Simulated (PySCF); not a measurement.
# C₃H₁₀BN: core binding energies at several levels of theory, part 2 of 3

PySCF 2.14.0. Atoms count from 0. Earlier steps stand in the parts before.

### Step 6. X-ray photoelectron lines: PBE, X2C

What the job is given:

```
{"job": {"kind": "xps", "xc": "PBE"}, "charge": 0, "multiplicity": 1}
C     -0.836270    -1.129299     0.278435
C      0.378694    -0.211627     0.128283
C      0.065605     0.958506    -0.807976
B      1.621080    -1.025301    -0.420217
N      2.826314    -1.111922     0.271712
H     -1.711891    -0.580954     0.665593
H     -1.123897    -1.564391    -0.693122
H     -0.639388    -1.967145     0.966643
H      0.622511     0.203086     1.125677
H     -0.812153     1.530067    -0.460481
H      0.909520     1.662309    -0.885772
H     -0.158437     0.600871    -1.827036
H      1.545006    -1.601614    -1.488759
H      3.628427    -1.622444    -0.072870
H      2.981141    -0.665081     1.167194
```

Level: delta-SCF UKS PBE, pcX-2 on the ionised atom, pcseg-1 elsewhere, spin-free X2C.

The log of the run:

```text
ground state, core basis on atom 0 (C), 151 functions
  cycle   1  E = -199.65473474  |g| = 6.12e-01
  cycle   2  E = -199.50013375  |g| = 9.82e-01
  cycle   3  E = -199.75905912  |g| = 6.80e-02
  cycle   4  E = -199.76011771  |g| = 2.88e-02
  cycle   5  E = -199.76030957  |g| = 1.07e-02
  cycle   6  E = -199.76033223  |g| = 4.42e-03
  cycle   7  E = -199.76033760  |g| = 5.35e-04
  cycle   8  E = -199.76033676  |g| = 2.68e-04
  E(ground) = -199.75985923 Eh
hole in C 1s of atom 0
  cycle   1  E = -188.57163058  |g| = 1.52e+00
  cycle   2  E = -187.65924930  |g| = 2.00e+00
  cycle   3  E = -189.06893757  |g| = 3.61e-01
  cycle   4  E = -189.09197055  |g| = 2.66e-01
  cycle   5  E = -189.12309189  |g| = 7.06e-02
  cycle   6  E = -189.12532914  |g| = 1.87e-02
  cycle   7  E = -189.12550663  |g| = 3.99e-03
  cycle   8  E = -189.12551427  |g| = 1.28e-03
  cycle   9  E = -189.12551526  |g| = 3.27e-04
  E(ion) = -189.12509934 Eh   <S^2> = 0.7607   hole on atom = 1.000   binding energy = 289.387 eV
ground state, core basis on atom 1 (C), 151 functions
  cycle   1  E = -199.76029387  |g| = 7.23e-02
  cycle   2  E = -199.76021866  |g| = 2.23e-02
  cycle   3  E = -199.76009657  |g| = 3.14e-02
  cycle   4  E = -199.76033783  |g| = 3.50e-03
  cycle   5  E = -199.76034042  |g| = 4.25e-04
  E(ground) = -199.76019458 Eh
hole in C 1s of atom 1
  cycle   1  E = -188.57727201  |g| = 1.53e+00
  cycle   2  E = -187.43103746  |g| = 2.15e+00
  cycle   3  E = -189.06650857  |g| = 4.08e-01
  cycle   4  E = -189.08632932  |g| = 3.37e-01
  cycle   5  E = -189.13817497  |g| = 7.31e-02
  cycle   6  E = -189.14059206  |g| = 1.26e-02
  cycle   7  E = -189.14066378  |g| = 4.39e-03
  cycle   8  E = -189.14067342  |g| = 7.73e-04
  cycle   9  E = -189.14067437  |g| = 2.12e-04
  E(ion) = -189.14041102 Eh   <S^2> = 0.7605   hole on atom = 1.000   binding energy = 288.979 eV
ground state, core basis on atom 3 (B), 151 functions
  cycle   1  E = -199.75608953  |g| = 5.67e-02
  cycle   2  E = -199.75603867  |g| = 2.02e-02
  cycle   3  E = -199.75599567  |g| = 2.40e-02
  cycle   4  E = -199.75614006  |g| = 1.87e-03
  cycle   5  E = -199.75614075  |g| = 5.94e-04
  cycle   6  E = -199.75614175  |g| = 1.86e-04
  E(ground) = -199.75602666 Eh
hole in B 1s of atom 3
  cycle   1  E = -192.19720584  |g| = 1.18e+00
  cycle   2  E = -190.20573444  |g| = 2.01e+00
  cycle   3  E = -192.44309427  |g| = 5.36e-01
  cycle   4  E = -192.50599361  |g| = 4.68e-01
  cycle   5  E = -192.60177954  |g| = 1.49e-01
  cycle   6  E = -192.61082794  |g| = 5.57e-02
  cycle   7  E = -192.61234970  |g| = 7.79e-03
  cycle   8  E = -192.61238605  |g| = 3.50e-03
  cycle   9  E = -192.61239405  |g| = 1.74e-03
  cycle  10  E = -192.61239665  |g| = 5.51e-04
  cycle  11  E = -192.61239742  |g| = 2.16e-04
  E(ion) = -192.61224100 Eh   <S^2> = 0.7757   hole on atom = 1.000   binding energy = 194.392 eV
ground state, core basis on atom 4 (N), 151 functions
  cycle   1  E = -199.77162227  |g| = 9.12e-02
  cycle   2  E = -199.77143101  |g| = 3.62e-02
  cycle   3  E = -199.77108386  |g| = 5.46e-02
  cycle   4  E = -199.77170202  |g| = 4.90e-03
  cycle   5  E = -199.77170863  |g| = 4.14e-04
  E(ground) = -199.77164254 Eh
hole in N 1s of atom 4
  cycle   1  E = -184.22172192  |g| = 1.88e+00
  cycle   2  E = -183.18481414  |g| = 2.31e+00
  cycle   3  E = -184.82899990  |g| = 4.32e-01
  cycle   4  E = -184.85923656  |g| = 3.15e-01
  cycle   5  E = -184.91087967  |g| = 6.17e-02
  cycle   6  E = -184.91254300  |g| = 5.27e-03
  cycle   7  E = -184.91255553  |g| = 2.68e-03
  cycle   8  E = -184.91255964  |g| = 7.41e-04
  cycle   9  E = -184.91255923  |g| = 4.05e-04
  E(ion) = -184.91252176 Eh   <S^2> = 0.7582   hole on atom = 1.000   binding energy = 404.337 eV
```

Wall time 15 s (1 thread of Arm Neoverse V2, shared host); peak memory 0.6 GiB.

Binding energies by hole, beside the orbital energy of the ground state; the difference holds orbital relaxation and, for a density functional, its self-interaction error:

```
     hole  stands for                environment  ΔSCF (eV)  −ε (eV)   ⟨S²⟩
C1s on C0      C0, C2              methyl carbon     289.39    268.6  0.761
C1s on C1          C1         sp3 CH bonded to B     288.98    268.4  0.761
B1s on B3          B3    boron bonded to C, N, H     194.39    176.3  0.776
N1s on N4          N4  nitrogen bonded to B, 2 H     404.34    380.7  0.758
```

Each hole run stands for the others of its class of like atoms.

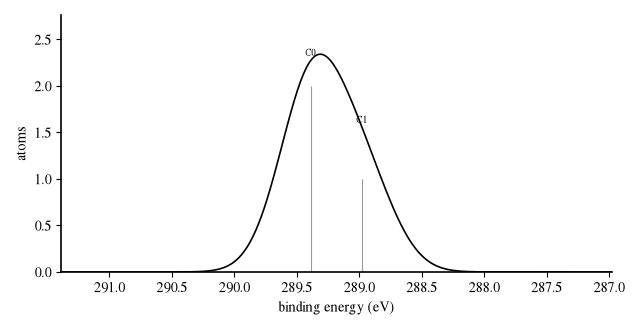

The C1s photoelectron lines, weighted by the number of atoms. Lines are broadened to a width of 0.60 eV (Gaussian).

### Step 7. Core-electron binding energies: HF, X2C

Settings changed since step 6:

```diff
@@ -1,2 +1,2 @@
-{"job": {"kind": "xps", "xc": "PBE"}, "charge": 0, "multiplicity": 1}
+{"job": {"kind": "xps", "xc": "HF"}, "charge": 0, "multiplicity": 1}
 C     -0.836270    -1.129299     0.278435
```

Method: delta-SCF UKS HF, pcX-2 on the ionised atom, pcseg-1 elsewhere, spin-free X2C.

The log of the run:

```text
ground state, core basis on atom 0 (C), 151 functions
  cycle   1  E = -198.60155159  |g| = 3.71e-01
  cycle   2  E = -198.65146788  |g| = 9.81e-02
  cycle   3  E = -198.65511907  |g| = 3.49e-02
  cycle   4  E = -198.65545286  |g| = 6.40e-03
  cycle   5  E = -198.65546660  |g| = 1.67e-03
  cycle   6  E = -198.65546770  |g| = 4.21e-04
  E(ground) = -198.65546770 Eh
hole in C 1s of atom 0
  cycle   1  E = -187.44145695  |g| = 1.49e+00
  cycle   2  E = -187.79994763  |g| = 7.57e-01
  cycle   3  E = -187.98785958  |g| = 1.02e-01
  cycle   4  E = -187.99232302  |g| = 2.17e-02
  cycle   5  E = -187.99290422  |g| = 1.43e-02
  cycle   6  E = -187.99330469  |g| = 7.56e-03
  cycle   7  E = -187.99344742  |g| = 2.37e-03
  cycle   8  E = -187.99345825  |g| = 7.92e-04
  cycle   9  E = -187.99345911  |g| = 2.83e-04
  E(ion) = -187.99345911 Eh   <S^2> = 0.7873   hole on atom = 1.000   binding energy = 290.128 eV
ground state, core basis on atom 1 (C), 151 functions
  cycle   1  E = -198.65815525  |g| = 2.70e-02
  cycle   2  E = -198.65823393  |g| = 4.22e-03
  cycle   3  E = -198.65823827  |g| = 1.75e-03
  cycle   4  E = -198.65823911  |g| = 2.80e-04
  E(ground) = -198.65823911 Eh
hole in C 1s of atom 1
  cycle   1  E = -187.45841641  |g| = 1.50e+00
  cycle   2  E = -187.79576606  |g| = 8.08e-01
  cycle   3  E = -188.01381872  |g| = 1.15e-01
  cycle   4  E = -188.01941815  |g| = 2.38e-02
  cycle   5  E = -188.01995114  |g| = 1.51e-02
  cycle   6  E = -188.02029978  |g| = 8.60e-03
  cycle   7  E = -188.02048630  |g| = 2.64e-03
  cycle   8  E = -188.02050210  |g| = 8.87e-04
  cycle   9  E = -188.02050341  |g| = 4.05e-04
  E(ion) = -188.02050341 Eh   <S^2> = 0.7854   hole on atom = 1.000   binding energy = 289.468 eV
ground state, core basis on atom 3 (B), 151 functions
  cycle   1  E = -198.65034649  |g| = 2.58e-02
  cycle   2  E = -198.65045609  |g| = 6.33e-03
  cycle   3  E = -198.65046636  |g| = 2.43e-03
  cycle   4  E = -198.65046818  |g| = 4.18e-04
  E(ground) = -198.65046818 Eh
hole in B 1s of atom 3
  cycle   1  E = -191.07286395  |g| = 1.16e+00
  cycle   2  E = -191.36094726  |g| = 5.00e-01
  cycle   3  E = -191.46196976  |g| = 1.36e-01
  cycle   4  E = -191.46999952  |g| = 3.60e-02
  cycle   5  E = -191.47086625  |g| = 1.52e-02
  cycle   6  E = -191.47140374  |g| = 1.13e-02
  cycle   7  E = -191.47192076  |g| = 9.22e-03
  cycle   8  E = -191.47240107  |g| = 8.01e-03
  cycle   9  E = -191.47305751  |g| = 6.48e-03
  cycle  10  E = -191.47368053  |g| = 4.00e-03
  cycle  11  E = -191.47379487  |g| = 1.70e-03
  cycle  12  E = -191.47381030  |g| = 6.44e-04
  cycle  13  E = -191.47381267  |g| = 3.44e-04
  E(ion) = -191.47381267 Eh   <S^2> = 0.9494   hole on atom = 1.000   binding energy = 195.287 eV
ground state, core basis on atom 4 (N), 151 functions
  cycle   1  E = -198.66709168  |g| = 2.75e-02
  cycle   2  E = -198.66714053  |g| = 3.77e-03
  cycle   3  E = -198.66714326  |g| = 2.16e-03
  cycle   4  E = -198.66714417  |g| = 2.86e-04
  E(ground) = -198.66714417 Eh
hole in N 1s of atom 4
  cycle   1  E = -183.10687308  |g| = 1.84e+00
  cycle   2  E = -183.54739584  |g| = 9.71e-01
  cycle   3  E = -183.78985947  |g| = 9.93e-02
  cycle   4  E = -183.79343396  |g| = 2.16e-02
  cycle   5  E = -183.79393080  |g| = 1.23e-02
  cycle   6  E = -183.79413047  |g| = 5.18e-03
  cycle   7  E = -183.79417250  |g| = 1.71e-03
  cycle   8  E = -183.79417730  |g| = 4.04e-04
  E(ion) = -183.79417730 Eh   <S^2> = 0.7745   hole on atom = 1.000   binding energy = 404.714 eV
```

Run time: 14 s. Hardware: 1 thread of Arm Neoverse V2, shared host; peak memory 0.6 GiB.

The holes in one table. −ε is the ground-state orbital energy:

```
     hole  stands for                environment          ΔSCF (eV)  −ε (eV)   ⟨S²⟩
C1s on C0      C0, C2              methyl carbon             290.13    305.1  0.787
C1s on C1          C1         sp3 CH bonded to B             289.47    304.8  0.785
B1s on B3          B3    boron bonded to C, N, H  195.29 (doubtful)    206.2  0.949
N1s on N4          N4  nitrogen bonded to B, 2 H             404.71    423.4  0.775
```

Each hole run stands for the others of its class of like atoms.

Doubtful: the ion did not converge, its hole moved, or its ⟨S²⟩ is well above 0.75.

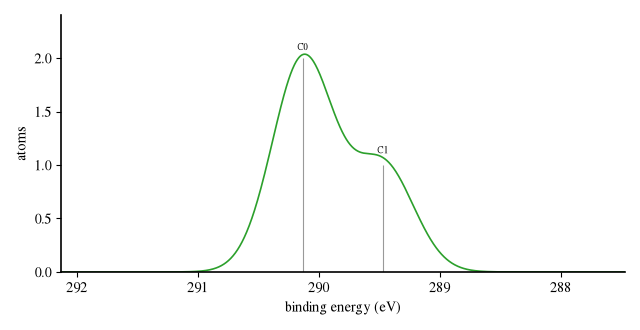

The C1s photoelectron lines, weighted by the number of atoms. Lines are broadened to a width of 0.60 eV (Gaussian).

### Step 8. Core holes by ΔSCF: SCAN, X2C

Settings changed since step 7:

```diff
@@ -1,2 +1,2 @@
-{"job": {"kind": "xps", "xc": "HF"}, "charge": 0, "multiplicity": 1}
+{"job": {"kind": "xps", "basis": "pcX-1"}, "charge": 0, "multiplicity": 1}
 C     -0.836270    -1.129299     0.278435
```

Level: delta-SCF UKS SCAN, pcX-1 on the ionised atom, pcseg-1 elsewhere, spin-free X2C.

The log of the run:

```text
ground state, core basis on atom 0 (C), 130 functions
  cycle   1  E = -199.82538122  |g| = 5.83e-01
  cycle   2  E = -199.75235119  |g| = 7.87e-01
  cycle   3  E = -199.91667652  |g| = 5.05e-02
  cycle   4  E = -199.91721328  |g| = 2.56e-02
  cycle   5  E = -199.91736300  |g| = 9.94e-03
  cycle   6  E = -199.91738323  |g| = 3.49e-03
  cycle   7  E = -199.91738685  |g| = 5.79e-04
  cycle   8  E = -199.91738807  |g| = 1.89e-04
  E(ground) = -199.92837718 Eh
hole in C 1s of atom 0
  cycle   1  E = -188.69580109  |g| = 1.50e+00
  cycle   2  E = -188.13353057  |g| = 1.73e+00
  cycle   3  E = -189.20831147  |g| = 3.30e-01
  cycle   4  E = -189.24085505  |g| = 1.56e-01
  cycle   5  E = -189.25105734  |g| = 5.89e-02
  cycle   6  E = -189.25267206  |g| = 1.38e-02
  cycle   7  E = -189.25277464  |g| = 3.69e-03
  cycle   8  E = -189.25278489  |g| = 1.62e-03
  cycle   9  E = -189.25278654  |g| = 6.76e-04
  cycle  10  E = -189.25278737  |g| = 2.90e-04
  E(ion) = -189.26316103 Eh   <S^2> = 0.7680   hole on atom = 1.000   binding energy = 290.215 eV
ground state, core basis on atom 1 (C), 130 functions
  cycle   1  E = -199.91702630  |g| = 4.60e-02
  cycle   2  E = -199.91669618  |g| = 5.67e-02
  cycle   3  E = -199.91749303  |g| = 3.42e-03
  cycle   4  E = -199.91749644  |g| = 2.31e-03
  cycle   5  E = -199.91749670  |g| = 6.05e-04
  cycle   6  E = -199.91749771  |g| = 1.46e-04
  E(ground) = -199.92894562 Eh
hole in C 1s of atom 1
  cycle   1  E = -188.70330286  |g| = 1.51e+00
  cycle   2  E = -187.95782251  |g| = 1.87e+00
  cycle   3  E = -189.20928651  |g| = 3.81e-01
  cycle   4  E = -189.24786406  |g| = 2.17e-01
  cycle   5  E = -189.26931199  |g| = 6.22e-02
  cycle   6  E = -189.27111422  |g| = 1.02e-02
  cycle   7  E = -189.27116952  |g| = 4.27e-03
  cycle   8  E = -189.27118263  |g| = 1.47e-03
  cycle   9  E = -189.27118481  |g| = 5.73e-04
  cycle  10  E = -189.27118507  |g| = 2.17e-04
  E(ion) = -189.28118326 Eh   <S^2> = 0.7679   hole on atom = 1.000   binding energy = 289.740 eV
ground state, core basis on atom 3 (B), 130 functions
  cycle   1  E = -199.91605738  |g| = 3.28e-02
  cycle   2  E = -199.91589850  |g| = 3.61e-02
  cycle   3  E = -199.91622054  |g| = 7.69e-03
  cycle   4  E = -199.91623323  |g| = 3.83e-03
  cycle   5  E = -199.91623662  |g| = 3.17e-04
  E(ground) = -199.92864871 Eh
hole in B 1s of atom 3
  cycle   1  E = -192.33813345  |g| = 1.17e+00
  cycle   2  E = -191.20037233  |g| = 1.69e+00
  cycle   3  E = -192.64841875  |g| = 3.89e-01
  cycle   4  E = -192.72137186  |g| = 1.86e-01
  cycle   5  E = -192.73729112  |g| = 7.91e-02
  cycle   6  E = -192.73985684  |g| = 4.47e-02
  cycle   7  E = -192.74096971  |g| = 1.22e-02
  cycle   8  E = -192.74117832  |g| = 7.61e-03
  cycle   9  E = -192.74128900  |g| = 5.94e-03
  cycle  10  E = -192.74138618  |g| = 2.67e-03
  cycle  11  E = -192.74141188  |g| = 1.05e-03
  cycle  12  E = -192.74141397  |g| = 4.35e-04
  E(ion) = -192.75438053 Eh   <S^2> = 0.8121   hole on atom = 1.000   binding energy = 195.222 eV
ground state, core basis on atom 4 (N), 130 functions
  cycle   1  E = -199.91740054  |g| = 3.68e-02
  cycle   2  E = -199.91685415  |g| = 5.97e-02
  cycle   3  E = -199.91763312  |g| = 4.18e-03
  cycle   4  E = -199.91763582  |g| = 1.72e-03
  cycle   5  E = -199.91763622  |g| = 1.85e-04
  E(ground) = -199.92709464 Eh
hole in N 1s of atom 4
  cycle   1  E = -184.33819375  |g| = 1.85e+00
  cycle   2  E = -183.87233929  |g| = 1.93e+00
  cycle   3  E = -184.98341540  |g| = 3.54e-01
  cycle   4  E = -185.01434202  |g| = 1.52e-01
  cycle   5  E = -185.02637133  |g| = 3.64e-02
  cycle   6  E = -185.02707771  |g| = 3.96e-03
  cycle   7  E = -185.02708658  |g| = 1.40e-03
  cycle   8  E = -185.02708744  |g| = 9.02e-04
  cycle   9  E = -185.02708847  |g| = 2.97e-04
  E(ion) = -185.03594744 Eh   <S^2> = 0.7635   hole on atom = 1.000   binding energy = 405.209 eV
```

Run time: 24 s. Hardware: 1 thread of Arm Neoverse V2, shared host; peak memory 0.6 GiB.

Binding energies by hole, beside the orbital energy of the ground state; the difference holds orbital relaxation and, for a density functional, its self-interaction error:

```
     hole  stands for                environment  ΔSCF (eV)  −ε (eV)   ⟨S²⟩
C1s on C0      C0, C2              methyl carbon     290.22    273.0  0.768
C1s on C1          C1         sp3 CH bonded to B     289.74    272.8  0.768
B1s on B3          B3    boron bonded to C, N, H     195.22    179.3  0.812
N1s on N4          N4  nitrogen bonded to B, 2 H     405.21    385.8  0.764
```

Each hole run stands for the others of its class of like atoms.

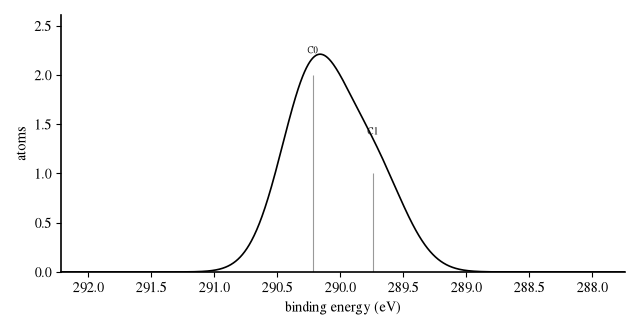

The C1s photoelectron lines, weighted by the number of atoms. Lines are broadened to a width of 0.60 eV (Gaussian).

### Step 9. Core holes by ΔSCF: SCAN, X2C

Settings changed since step 8:

```diff
@@ -1,2 +1,2 @@
-{"job": {"kind": "xps", "basis": "pcX-1"}, "charge": 0, "multiplicity": 1}
+{"job": {"kind": "xps", "basis": "def2-TZVP"}, "charge": 0, "multiplicity": 1}
 C     -0.836270    -1.129299     0.278435
```

With the program's defaults for keys left out, this is: delta-SCF UKS SCAN, def2-TZVP on the ionised atom, pcseg-1 elsewhere, spin-free X2C.

The log of the run:

```text
ground state, core basis on atom 0 (C), 137 functions
  cycle   1  E = -199.84025559  |g| = 5.91e-01
  cycle   2  E = -199.76096453  |g| = 8.06e-01
  cycle   3  E = -199.93435443  |g| = 5.21e-02
  cycle   4  E = -199.93497546  |g| = 2.31e-02
  cycle   5  E = -199.93509691  |g| = 8.74e-03
  cycle   6  E = -199.93511383  |g| = 3.77e-03
  cycle   7  E = -199.93511575  |g| = 7.43e-04
  cycle   8  E = -199.93511584  |g| = 2.15e-04
  E(ground) = -199.94657073 Eh
hole in C 1s of atom 0
  cycle   1  E = -188.71214433  |g| = 1.47e+00
  cycle   2  E = -188.17535023  |g| = 1.60e+00
  cycle   3  E = -189.19570353  |g| = 3.69e-01
  cycle   4  E = -189.24428013  |g| = 1.57e-01
  cycle   5  E = -189.25514321  |g| = 4.88e-02
  cycle   6  E = -189.25625788  |g| = 1.45e-02
  cycle   7  E = -189.25637205  |g| = 3.73e-03
  cycle   8  E = -189.25638259  |g| = 1.76e-03
  cycle   9  E = -189.25638524  |g| = 6.59e-04
  cycle  10  E = -189.25638591  |g| = 3.27e-04
  E(ion) = -189.26681333 Eh   <S^2> = 0.7669   hole on atom = 1.000   binding energy = 290.611 eV
ground state, core basis on atom 1 (C), 137 functions
  cycle   1  E = -199.93519682  |g| = 2.20e-02
  cycle   2  E = -199.93514513  |g| = 2.57e-02
  cycle   3  E = -199.93531059  |g| = 2.27e-03
  cycle   4  E = -199.93531092  |g| = 9.62e-04
  cycle   5  E = -199.93531252  |g| = 2.67e-04
  E(ground) = -199.94733361 Eh
hole in C 1s of atom 1
  cycle   1  E = -188.71965760  |g| = 1.48e+00
  cycle   2  E = -187.98167581  |g| = 1.76e+00
  cycle   3  E = -189.19384839  |g| = 4.22e-01
  cycle   4  E = -189.25106368  |g| = 2.19e-01
  cycle   5  E = -189.27336416  |g| = 5.35e-02
  cycle   6  E = -189.27474919  |g| = 1.02e-02
  cycle   7  E = -189.27480571  |g| = 4.23e-03
  cycle   8  E = -189.27481830  |g| = 1.71e-03
  cycle   9  E = -189.27482153  |g| = 5.85e-04
  cycle  10  E = -189.27482200  |g| = 2.47e-04
  E(ion) = -189.28489413 Eh   <S^2> = 0.7671   hole on atom = 1.000   binding energy = 290.140 eV
ground state, core basis on atom 3 (B), 137 functions
  cycle   1  E = -199.93024305  |g| = 2.91e-02
  cycle   2  E = -199.93014758  |g| = 3.05e-02
  cycle   3  E = -199.93037605  |g| = 7.62e-03
  cycle   4  E = -199.93038817  |g| = 3.02e-03
  cycle   5  E = -199.93039116  |g| = 2.97e-04
  E(ground) = -199.94289689 Eh
hole in B 1s of atom 3
  cycle   1  E = -192.34901796  |g| = 1.15e+00
  cycle   2  E = -191.28483066  |g| = 1.56e+00
  cycle   3  E = -192.63219932  |g| = 4.23e-01
  cycle   4  E = -192.72834912  |g| = 1.55e-01
  cycle   5  E = -192.74021640  |g| = 5.37e-02
  cycle   6  E = -192.74149196  |g| = 3.29e-02
  cycle   7  E = -192.74211653  |g| = 1.26e-02
  cycle   8  E = -192.74230339  |g| = 6.78e-03
  cycle   9  E = -192.74243793  |g| = 5.62e-03
  cycle  10  E = -192.74252426  |g| = 2.61e-03
  cycle  11  E = -192.74254791  |g| = 1.08e-03
  cycle  12  E = -192.74255025  |g| = 5.18e-04
  cycle  13  E = -192.74255086  |g| = 1.65e-04
  E(ion) = -192.75612482 Eh   <S^2> = 0.8059   hole on atom = 1.000   binding energy = 195.562 eV
ground state, core basis on atom 4 (N), 137 functions
  cycle   1  E = -199.94642825  |g| = 1.11e-02
  cycle   2  E = -199.94642205  |g| = 8.45e-03
  cycle   3  E = -199.94643159  |g| = 5.77e-03
  cycle   4  E = -199.94643838  |g| = 6.56e-04
  cycle   5  E = -199.94643887  |g| = 8.40e-05
  E(ground) = -199.95662138 Eh
hole in N 1s of atom 4
  cycle   1  E = -184.36489114  |g| = 1.80e+00
  cycle   2  E = -183.92502992  |g| = 1.77e+00
  cycle   3  E = -184.97811919  |g| = 4.00e-01
  cycle   4  E = -185.02590551  |g| = 1.56e-01
  cycle   5  E = -185.03891785  |g| = 3.26e-02
  cycle   6  E = -185.03947165  |g| = 3.24e-03
  cycle   7  E = -185.03948017  |g| = 1.62e-03
  cycle   8  E = -185.03948223  |g| = 7.61e-04
  cycle   9  E = -185.03948266  |g| = 3.25e-04
  E(ion) = -185.04853877 Eh   <S^2> = 0.7630   hole on atom = 1.000   binding energy = 405.670 eV
```

Run time: 27 s. Hardware: 1 thread of Arm Neoverse V2, shared host; peak memory 0.6 GiB.

Binding energies by hole, beside the orbital energy of the ground state; the difference holds orbital relaxation and, for a density functional, its self-interaction error:

```
     hole  stands for                environment  ΔSCF (eV)  −ε (eV)   ⟨S²⟩
C1s on C0      C0, C2              methyl carbon     290.61    273.0  0.767
C1s on C1          C1         sp3 CH bonded to B     290.14    272.8  0.767
B1s on B3          B3    boron bonded to C, N, H     195.56    179.4  0.806
N1s on N4          N4  nitrogen bonded to B, 2 H     405.67    385.8  0.763
```

Each hole run stands for the others of its class of like atoms.

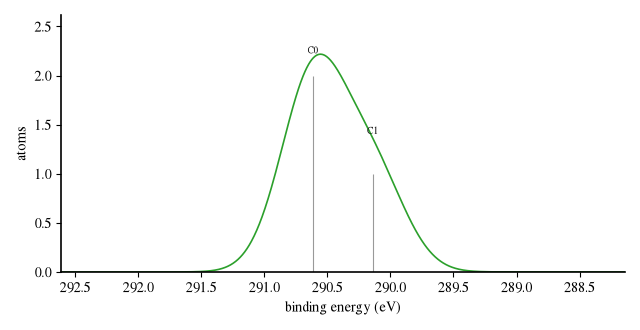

The C1s photoelectron lines, weighted by the number of atoms. Lines are broadened to a width of 0.60 eV (Gaussian).

(Part 2 of 3 ends here.)
